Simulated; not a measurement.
ZrF$_{5}$: molecular dynamics (part 1 of 3)

System: ZrF$_{5}$, multiplicity 2.
Method: UKS PBE/def2-SVP.

It belongs to a series of runs on one base structure; here: dynamics from the highest image of the converged band. Figures and captions count atoms from 1; the log counts them from 0 in places.

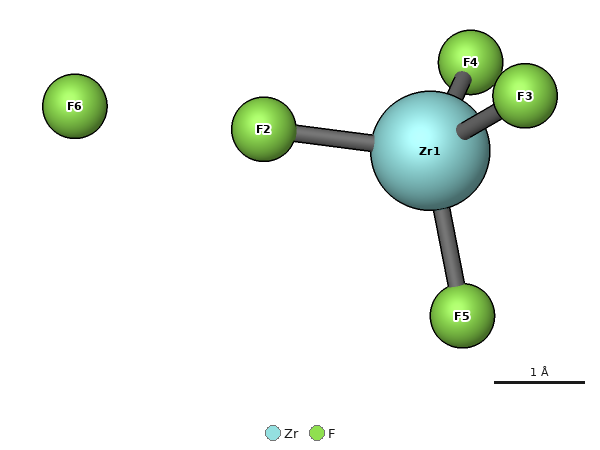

*The input geometry (ball-and-stick view, seen at a tilt; atoms are numbered from 1 in the order of the input). Sticks mark near contacts.*

## Results in brief

- outcome: finished
- mean temperature over the second half: 174 K
- trajectory: 200 steps, 100 fs
- ensemble: nve
- temperature in the input: 300.0 K
- time step: 0.5 fs
- potential energy (last step): −14847.8471 eV
- mean-field energy (last step): −14847.8471 eV
- ⟨S²⟩ (last step): 0.751
- largest force (length of the vector) (last step): 0.789 eV/Å
- hardware: 4 threads of Arm Neoverse V1, 24 GiB of memory available, shared host
- wall time: 7 min (CPU time 27 min)
- peak memory: 0.23 GiB

## Remarks

So short a trajectory is not equilibrated.

## The input
```yaml
crystal:
  periodic: [false, false, false]
  atoms:
    - { symbol: Zr, position_ang: [0.003831, 0.0, -0.026713] }
    - { symbol: F, position_ang: [0.011886, -6.0e-06, 1.894101] }
    - { symbol: F, position_ang: [1.793711, 2.0e-06, -0.677837] }
    - { symbol: F, position_ang: [-0.894753, 1.552716, -0.666287] }
    - { symbol: F, position_ang: [-0.894752, -1.552715, -0.666294] }
    - { symbol: F, position_ang: [-0.018023, 3.0e-06, 4.06513] }
magnetization:
  spin_polarized: true
  initial_magnetization: 1
basis:
  gaussian: { orbitals: def2-SVP }
hamiltonian:
  xc: pbe
md:
  timestep: 0.5
  n_steps: 200
  ensemble: nve
  temperature: 300.0
  initial_velocities: maxwell_boltzmann
  seed: 6750
```

Launch command:
```bash
dft run input.yaml --threads 4 --pin off --max-ram 5120MiB --backend cpu --events-out ev --progress --plain --runs-dir out
```

## The program's output
```
Engine: dft, aarch64-unknown-linux-gnu
Functional definition: PBE
  parameter kappa = 0.804
  parameter beta = 0.06672455060314922
  exchange = pbe_x(kappa = kappa, mu = beta*pi^2/3)
  correlation = pbe_c(beta = beta)
1018 factors; their error is unknown
mean field evaluation 1: about -14840.8152 eV, gradient 4.8e1 eV
mean field evaluation 2: about -14755.4991 eV, gradient 1.7e2 eV
mean field evaluation 4: about -14847.7643 eV, gradient 6.4e0 eV
mean field evaluation 8: about -14847.8990 eV, gradient 1.7e-1 eV
mean field evaluation 16: about -14847.8500 eV, gradient 1.1e-4 eV
mean field evaluation 32: about -14847.7399 eV, gradient 5.7e-1 eV
mean field -14847.85000962 eV, -545.6484236192 hartree, gradient 1.4e-5 eV, S^2 0.750895; 4 other end points of the search recorded, 0 dependent functions left out
the calculation of the forces begins
reference -14847.85008630 eV, -545.6484264373 hartree; 29, 28 occupied and 72, 73 virtual orbitals, 1018 factors
md step     0: t =     0.00 fs  T =   300.0 K  F+E_penalty+E_count = -14847.85000962 eV  E_kin = 0.155112 eV  conserved = -14847.69489762 eV  (112 SCF iters)
these checks for a lower state are left out or cut short: starts, cluster_reference, orbital_swaps, neighbouring_geometries, increment
1018 factors; their error is unknown
mean field -14847.84957659 eV, -545.6484077059 hartree, gradient 6.7e-6 eV, S^2 0.750895; 0 other end points of the search recorded, 0 dependent functions left out
the calculation of the forces begins
reference -14847.84965330 eV, -545.6484105247 hartree; 29, 28 occupied and 72, 73 virtual orbitals, 1018 factors
md step     1: t =     0.50 fs  T =   299.2 K  F+E_penalty+E_count = -14847.84957659 eV  E_kin = 0.154681 eV  conserved = -14847.69489537 eV  (44 SCF iters)
[... from here on the SCF iterations and repeated set-up lines of each step are left out, up to the last step ...]
md step     2: t =     1.00 fs  T =   296.7 K  F+E_penalty+E_count = -14847.84828576 eV  E_kin = 0.153393 eV  conserved = -14847.69489247 eV  (44 SCF iters)
md step     3: t =     1.50 fs  T =   292.6 K  F+E_penalty+E_count = -14847.84617819 eV  E_kin = 0.151289 eV  conserved = -14847.69488876 eV  (44 SCF iters)
md step     4: t =     2.00 fs  T =   287.1 K  F+E_penalty+E_count = -14847.84330646 eV  E_kin = 0.148422 eV  conserved = -14847.69488449 eV  (43 SCF iters)
md step     5: t =     2.50 fs  T =   280.2 K  F+E_penalty+E_count = -14847.83973261 eV  E_kin = 0.144853 eV  conserved = -14847.69487974 eV  (44 SCF iters)
md step     6: t =     3.00 fs  T =   272.0 K  F+E_penalty+E_count = -14847.83552661 eV  E_kin = 0.140652 eV  conserved = -14847.69487462 eV  (43 SCF iters)
md step     7: t =     3.50 fs  T =   262.8 K  F+E_penalty+E_count = -14847.83076481 eV  E_kin = 0.135896 eV  conserved = -14847.69486920 eV  (43 SCF iters)
md step     8: t =     4.00 fs  T =   252.7 K  F+E_penalty+E_count = -14847.82552847 eV  E_kin = 0.130665 eV  conserved = -14847.69486363 eV  (43 SCF iters)
md step     9: t =     4.50 fs  T =   241.8 K  F+E_penalty+E_count = -14847.81990215 eV  E_kin = 0.125044 eV  conserved = -14847.69485792 eV  (42 SCF iters)
md step    10: t =     5.00 fs  T =   230.4 K  F+E_penalty+E_count = -14847.81397260 eV  E_kin = 0.119120 eV  conserved = -14847.69485224 eV  (43 SCF iters)
md step    11: t =     5.50 fs  T =   218.5 K  F+E_penalty+E_count = -14847.80782724 eV  E_kin = 0.112981 eV  conserved = -14847.69484661 eV  (35 SCF iters)
md step    12: t =     6.00 fs  T =   206.4 K  F+E_penalty+E_count = -14847.80155312 eV  E_kin = 0.106712 eV  conserved = -14847.69484105 eV  (35 SCF iters)
md step    13: t =     6.50 fs  T =   194.2 K  F+E_penalty+E_count = -14847.79523597 eV  E_kin = 0.100400 eV  conserved = -14847.69483571 eV  (35 SCF iters)
md step    14: t =     7.00 fs  T =   182.1 K  F+E_penalty+E_count = -14847.78895908 eV  E_kin = 0.094128 eV  conserved = -14847.69483059 eV  (34 SCF iters)
md step    15: t =     7.50 fs  T =   170.2 K  F+E_penalty+E_count = -14847.78280253 eV  E_kin = 0.087977 eV  conserved = -14847.69482574 eV  (34 SCF iters)
md step    16: t =     8.00 fs  T =   158.6 K  F+E_penalty+E_count = -14847.77684252 eV  E_kin = 0.082021 eV  conserved = -14847.69482119 eV  (37 SCF iters)
md step    17: t =     8.50 fs  T =   147.6 K  F+E_penalty+E_count = -14847.77115065 eV  E_kin = 0.076334 eV  conserved = -14847.69481696 eV  (36 SCF iters)
md step    18: t =     9.00 fs  T =   137.3 K  F+E_penalty+E_count = -14847.76579345 eV  E_kin = 0.070980 eV  conserved = -14847.69481311 eV  (32 SCF iters)
md step    19: t =     9.50 fs  T =   127.7 K  F+E_penalty+E_count = -14847.76083184 eV  E_kin = 0.066022 eV  conserved = -14847.69480965 eV  (33 SCF iters)
md step    20: t =    10.00 fs  T =   119.0 K  F+E_penalty+E_count = -14847.75632081 eV  E_kin = 0.061514 eV  conserved = -14847.69480659 eV  (36 SCF iters)
md step    21: t =    10.50 fs  T =   111.2 K  F+E_penalty+E_count = -14847.75230903 eV  E_kin = 0.057505 eV  conserved = -14847.69480393 eV  (36 SCF iters)
md step    22: t =    11.00 fs  T =   104.5 K  F+E_penalty+E_count = -14847.74883868 eV  E_kin = 0.054037 eV  conserved = -14847.69480171 eV  (36 SCF iters)
md step    23: t =    11.50 fs  T =    98.9 K  F+E_penalty+E_count = -14847.74594518 eV  E_kin = 0.051145 eV  conserved = -14847.69479993 eV  (35 SCF iters)
md step    24: t =    12.00 fs  T =    94.5 K  F+E_penalty+E_count = -14847.74365703 eV  E_kin = 0.048858 eV  conserved = -14847.69479858 eV  (35 SCF iters)
md step    25: t =    12.50 fs  T =    91.3 K  F+E_penalty+E_count = -14847.74199577 eV  E_kin = 0.047198 eV  conserved = -14847.69479768 eV  (35 SCF iters)
md step    26: t =    13.00 fs  T =    89.3 K  F+E_penalty+E_count = -14847.74097580 eV  E_kin = 0.046179 eV  conserved = -14847.69479722 eV  (35 SCF iters)
md step    27: t =    13.50 fs  T =    88.6 K  F+E_penalty+E_count = -14847.74060445 eV  E_kin = 0.045807 eV  conserved = -14847.69479721 eV  (32 SCF iters)
md step    28: t =    14.00 fs  T =    89.1 K  F+E_penalty+E_count = -14847.74088188 eV  E_kin = 0.046084 eV  conserved = -14847.69479765 eV  (35 SCF iters)
md step    29: t =    14.50 fs  T =    90.9 K  F+E_penalty+E_count = -14847.74180118 eV  E_kin = 0.047003 eV  conserved = -14847.69479852 eV  (32 SCF iters)
md step    30: t =    15.00 fs  T =    93.9 K  F+E_penalty+E_count = -14847.74334837 eV  E_kin = 0.048549 eV  conserved = -14847.69479983 eV  (34 SCF iters)
md step    31: t =    15.50 fs  T =    98.1 K  F+E_penalty+E_count = -14847.74550254 eV  E_kin = 0.050701 eV  conserved = -14847.69480157 eV  (35 SCF iters)
md step    32: t =    16.00 fs  T =   103.3 K  F+E_penalty+E_count = -14847.74823593 eV  E_kin = 0.053432 eV  conserved = -14847.69480372 eV  (34 SCF iters)
md step    33: t =    16.50 fs  T =   109.7 K  F+E_penalty+E_count = -14847.75151409 eV  E_kin = 0.056708 eV  conserved = -14847.69480629 eV  (33 SCF iters)
md step    34: t =    17.00 fs  T =   117.0 K  F+E_penalty+E_count = -14847.75529609 eV  E_kin = 0.060487 eV  conserved = -14847.69480926 eV  (34 SCF iters)
md step    35: t =    17.50 fs  T =   125.2 K  F+E_penalty+E_count = -14847.75953472 eV  E_kin = 0.064722 eV  conserved = -14847.69481261 eV  (36 SCF iters)
md step    36: t =    18.00 fs  T =   134.1 K  F+E_penalty+E_count = -14847.76417678 eV  E_kin = 0.069360 eV  conserved = -14847.69481632 eV  (37 SCF iters)
md step    37: t =    18.50 fs  T =   143.8 K  F+E_penalty+E_count = -14847.76916343 eV  E_kin = 0.074343 eV  conserved = -14847.69482036 eV  (37 SCF iters)
md step    38: t =    19.00 fs  T =   154.0 K  F+E_penalty+E_count = -14847.77443053 eV  E_kin = 0.079606 eV  conserved = -14847.69482473 eV  (37 SCF iters)
md step    39: t =    19.50 fs  T =   164.6 K  F+E_penalty+E_count = -14847.77990910 eV  E_kin = 0.085080 eV  conserved = -14847.69482939 eV  (37 SCF iters)
md step    40: t =    20.00 fs  T =   175.4 K  F+E_penalty+E_count = -14847.78552587 eV  E_kin = 0.090692 eV  conserved = -14847.69483430 eV  (37 SCF iters)
md step    41: t =    20.50 fs  T =   186.4 K  F+E_penalty+E_count = -14847.79120381 eV  E_kin = 0.096364 eV  conserved = -14847.69483942 eV  (37 SCF iters)
md step    42: t =    21.00 fs  T =   197.3 K  F+E_penalty+E_count = -14847.79686288 eV  E_kin = 0.102018 eV  conserved = -14847.69484470 eV  (37 SCF iters)
md step    43: t =    21.50 fs  T =   208.1 K  F+E_penalty+E_count = -14847.80242078 eV  E_kin = 0.107571 eV  conserved = -14847.69485014 eV  (37 SCF iters)
md step    44: t =    22.00 fs  T =   218.4 K  F+E_penalty+E_count = -14847.80779371 eV  E_kin = 0.112938 eV  conserved = -14847.69485560 eV  (37 SCF iters)
md step    45: t =    22.50 fs  T =   228.3 K  F+E_penalty+E_count = -14847.81289756 eV  E_kin = 0.118037 eV  conserved = -14847.69486105 eV  (46 SCF iters)
md step    46: t =    23.00 fs  T =   237.5 K  F+E_penalty+E_count = -14847.81764877 eV  E_kin = 0.122782 eV  conserved = -14847.69486641 eV  (46 SCF iters)
md step    47: t =    23.50 fs  T =   245.8 K  F+E_penalty+E_count = -14847.82196558 eV  E_kin = 0.127094 eV  conserved = -14847.69487162 eV  (45 SCF iters)
md step    48: t =    24.00 fs  T =   253.2 K  F+E_penalty+E_count = -14847.82576926 eV  E_kin = 0.130893 eV  conserved = -14847.69487658 eV  (44 SCF iters)
md step    49: t =    24.50 fs  T =   259.4 K  F+E_penalty+E_count = -14847.82898541 eV  E_kin = 0.134104 eV  conserved = -14847.69488123 eV  (46 SCF iters)
md step    50: t =    25.00 fs  T =   264.3 K  F+E_penalty+E_count = -14847.83154536 eV  E_kin = 0.136660 eV  conserved = -14847.69488544 eV  (46 SCF iters)
md step    51: t =    25.50 fs  T =   267.9 K  F+E_penalty+E_count = -14847.83338767 eV  E_kin = 0.138499 eV  conserved = -14847.69488914 eV  (46 SCF iters)
md step    52: t =    26.00 fs  T =   269.9 K  F+E_penalty+E_count = -14847.83445949 eV  E_kin = 0.139567 eV  conserved = -14847.69489213 eV  (46 SCF iters)
md step    53: t =    26.50 fs  T =   270.4 K  F+E_penalty+E_count = -14847.83471840 eV  E_kin = 0.139824 eV  conserved = -14847.69489446 eV  (46 SCF iters)
md step    54: t =    27.00 fs  T =   269.3 K  F+E_penalty+E_count = -14847.83413354 eV  E_kin = 0.139238 eV  conserved = -14847.69489601 eV  (46 SCF iters)
md step    55: t =    27.50 fs  T =   266.5 K  F+E_penalty+E_count = -14847.83268717 eV  E_kin = 0.137790 eV  conserved = -14847.69489671 eV  (130 SCF iters)
md step    56: t =    28.00 fs  T =   262.0 K  F+E_penalty+E_count = -14847.83037587 eV  E_kin = 0.135479 eV  conserved = -14847.69489641 eV  (46 SCF iters)
md step    57: t =    28.50 fs  T =   255.9 K  F+E_penalty+E_count = -14847.82721183 eV  E_kin = 0.132317 eV  conserved = -14847.69489507 eV  (46 SCF iters)
md step    58: t =    29.00 fs  T =   248.2 K  F+E_penalty+E_count = -14847.82322356 eV  E_kin = 0.128331 eV  conserved = -14847.69489266 eV  (46 SCF iters)
md step    59: t =    29.50 fs  T =   239.0 K  F+E_penalty+E_count = -14847.81845645 eV  E_kin = 0.123567 eV  conserved = -14847.69488917 eV  (46 SCF iters)
md step    60: t =    30.00 fs  T =   228.4 K  F+E_penalty+E_count = -14847.81297299 eV  E_kin = 0.118088 eV  conserved = -14847.69488459 eV  (46 SCF iters)
md step    61: t =    30.50 fs  T =   216.6 K  F+E_penalty+E_count = -14847.80685250 eV  E_kin = 0.111974 eV  conserved = -14847.69487897 eV  (46 SCF iters)
md step    62: t =    31.00 fs  T =   203.7 K  F+E_penalty+E_count = -14847.80019044 eV  E_kin = 0.105318 eV  conserved = -14847.69487239 eV  (46 SCF iters)
md step    63: t =    31.50 fs  T =   190.0 K  F+E_penalty+E_count = -14847.79309724 eV  E_kin = 0.098232 eV  conserved = -14847.69486494 eV  (46 SCF iters)
md step    64: t =    32.00 fs  T =   175.7 K  F+E_penalty+E_count = -14847.78569656 eV  E_kin = 0.090840 eV  conserved = -14847.69485675 eV  (46 SCF iters)
md step    65: t =    32.50 fs  T =   161.1 K  F+E_penalty+E_count = -14847.77812308 eV  E_kin = 0.083275 eV  conserved = -14847.69484801 eV  (46 SCF iters)
md step    66: t =    33.00 fs  T =   146.4 K  F+E_penalty+E_count = -14847.77051978 eV  E_kin = 0.075681 eV  conserved = -14847.69483890 eV  (46 SCF iters)
md step    67: t =    33.50 fs  T =   131.9 K  F+E_penalty+E_count = -14847.76303480 eV  E_kin = 0.068205 eV  conserved = -14847.69482965 eV  (36 SCF iters)
md step    68: t =    34.00 fs  T =   118.0 K  F+E_penalty+E_count = -14847.75581770 eV  E_kin = 0.060997 eV  conserved = -14847.69482023 eV  (36 SCF iters)
md step    69: t =    34.50 fs  T =   104.8 K  F+E_penalty+E_count = -14847.74901679 eV  E_kin = 0.054205 eV  conserved = -14847.69481147 eV  (37 SCF iters)
md step    70: t =    35.00 fs  T =    92.8 K  F+E_penalty+E_count = -14847.74277348 eV  E_kin = 0.047970 eV  conserved = -14847.69480327 eV  (37 SCF iters)
md step    71: t =    35.50 fs  T =    82.1 K  F+E_penalty+E_count = -14847.73721965 eV  E_kin = 0.042424 eV  conserved = -14847.69479590 eV  (37 SCF iters)
md step    72: t =    36.00 fs  T =    72.9 K  F+E_penalty+E_count = -14847.73247346 eV  E_kin = 0.037684 eV  conserved = -14847.69478958 eV  (36 SCF iters)
md step    73: t =    36.50 fs  T =    65.5 K  F+E_penalty+E_count = -14847.72863592 eV  E_kin = 0.033851 eV  conserved = -14847.69478453 eV  (36 SCF iters)
md step    74: t =    37.00 fs  T =    60.0 K  F+E_penalty+E_count = -14847.72578779 eV  E_kin = 0.031007 eV  conserved = -14847.69478086 eV  (36 SCF iters)
md step    75: t =    37.50 fs  T =    56.5 K  F+E_penalty+E_count = -14847.72398724 eV  E_kin = 0.029208 eV  conserved = -14847.69477876 eV  (38 SCF iters)
md step    76: t =    38.00 fs  T =    55.1 K  F+E_penalty+E_count = -14847.72326781 eV  E_kin = 0.028490 eV  conserved = -14847.69477821 eV  (38 SCF iters)
md step    77: t =    38.50 fs  T =    55.8 K  F+E_penalty+E_count = -14847.72363766 eV  E_kin = 0.028858 eV  conserved = -14847.69477932 eV  (37 SCF iters)
md step    78: t =    39.00 fs  T =    58.6 K  F+E_penalty+E_count = -14847.72507905 eV  E_kin = 0.030297 eV  conserved = -14847.69478201 eV  (38 SCF iters)
md step    79: t =    39.50 fs  T =    63.4 K  F+E_penalty+E_count = -14847.72754911 eV  E_kin = 0.032763 eV  conserved = -14847.69478618 eV  (35 SCF iters)
md step    80: t =    40.00 fs  T =    70.0 K  F+E_penalty+E_count = -14847.73098116 eV  E_kin = 0.036189 eV  conserved = -14847.69479166 eV  (36 SCF iters)
md step    81: t =    40.50 fs  T =    78.3 K  F+E_penalty+E_count = -14847.73528692 eV  E_kin = 0.040489 eV  conserved = -14847.69479836 eV  (36 SCF iters)
md step    82: t =    41.00 fs  T =    88.1 K  F+E_penalty+E_count = -14847.74035913 eV  E_kin = 0.045553 eV  conserved = -14847.69480607 eV  (36 SCF iters)
md step    83: t =    41.50 fs  T =    99.1 K  F+E_penalty+E_count = -14847.74607477 eV  E_kin = 0.051260 eV  conserved = -14847.69481446 eV  (37 SCF iters)
md step    84: t =    42.00 fs  T =   111.2 K  F+E_penalty+E_count = -14847.75229911 eV  E_kin = 0.057476 eV  conserved = -14847.69482358 eV  (37 SCF iters)
md step    85: t =    42.50 fs  T =   123.9 K  F+E_penalty+E_count = -14847.75888849 eV  E_kin = 0.064056 eV  conserved = -14847.69483270 eV  (36 SCF iters)
md step    86: t =    43.00 fs  T =   137.0 K  F+E_penalty+E_count = -14847.76569571 eV  E_kin = 0.070854 eV  conserved = -14847.69484181 eV  (47 SCF iters)
md step    87: t =    43.50 fs  T =   150.3 K  F+E_penalty+E_count = -14847.77257290 eV  E_kin = 0.077722 eV  conserved = -14847.69485067 eV  (48 SCF iters)
md step    88: t =    44.00 fs  T =   163.5 K  F+E_penalty+E_count = -14847.77937545 eV  E_kin = 0.084516 eV  conserved = -14847.69485909 eV  (48 SCF iters)
md step    89: t =    44.50 fs  T =   176.2 K  F+E_penalty+E_count = -14847.78596533 eV  E_kin = 0.091098 eV  conserved = -14847.69486686 eV  (49 SCF iters)
md step    90: t =    45.00 fs  T =   188.3 K  F+E_penalty+E_count = -14847.79221405 eV  E_kin = 0.097340 eV  conserved = -14847.69487384 eV  (49 SCF iters)
md step    91: t =    45.50 fs  T =   199.5 K  F+E_penalty+E_count = -14847.79800518 eV  E_kin = 0.103125 eV  conserved = -14847.69487991 eV  (48 SCF iters)
md step    92: t =    46.00 fs  T =   209.6 K  F+E_penalty+E_count = -14847.80323627 eV  E_kin = 0.108351 eV  conserved = -14847.69488497 eV  (48 SCF iters)
md step    93: t =    46.50 fs  T =   218.4 K  F+E_penalty+E_count = -14847.80782037 eV  E_kin = 0.112931 eV  conserved = -14847.69488898 eV  (49 SCF iters)
md step    94: t =    47.00 fs  T =   225.9 K  F+E_penalty+E_count = -14847.81168700 eV  E_kin = 0.116795 eV  conserved = -14847.69489190 eV  (48 SCF iters)
md step    95: t =    47.50 fs  T =   231.9 K  F+E_penalty+E_count = -14847.81478257 eV  E_kin = 0.119889 eV  conserved = -14847.69489375 eV  (49 SCF iters)
md step    96: t =    48.00 fs  T =   236.3 K  F+E_penalty+E_count = -14847.81707044 eV  E_kin = 0.122176 eV  conserved = -14847.69489455 eV  (48 SCF iters)
md step    97: t =    48.50 fs  T =   239.1 K  F+E_penalty+E_count = -14847.81853051 eV  E_kin = 0.123636 eV  conserved = -14847.69489434 eV  (48 SCF iters)
md step    98: t =    49.00 fs  T =   240.3 K  F+E_penalty+E_count = -14847.81915857 eV  E_kin = 0.124265 eV  conserved = -14847.69489322 eV  (48 SCF iters)
md step    99: t =    49.50 fs  T =   240.0 K  F+E_penalty+E_count = -14847.81896525 eV  E_kin = 0.124074 eV  conserved = -14847.69489130 eV  (48 SCF iters)
md step   100: t =    50.00 fs  T =   238.1 K  F+E_penalty+E_count = -14847.81797467 eV  E_kin = 0.123086 eV  conserved = -14847.69488858 eV  (48 SCF iters)
md step   101: t =    50.50 fs  T =   234.7 K  F+E_penalty+E_count = -14847.81622335 eV  E_kin = 0.121338 eV  conserved = -14847.69488522 eV  (48 SCF iters)
md step   102: t =    51.00 fs  T =   229.9 K  F+E_penalty+E_count = -14847.81375851 eV  E_kin = 0.118877 eV  conserved = -14847.69488129 eV  (49 SCF iters)
```
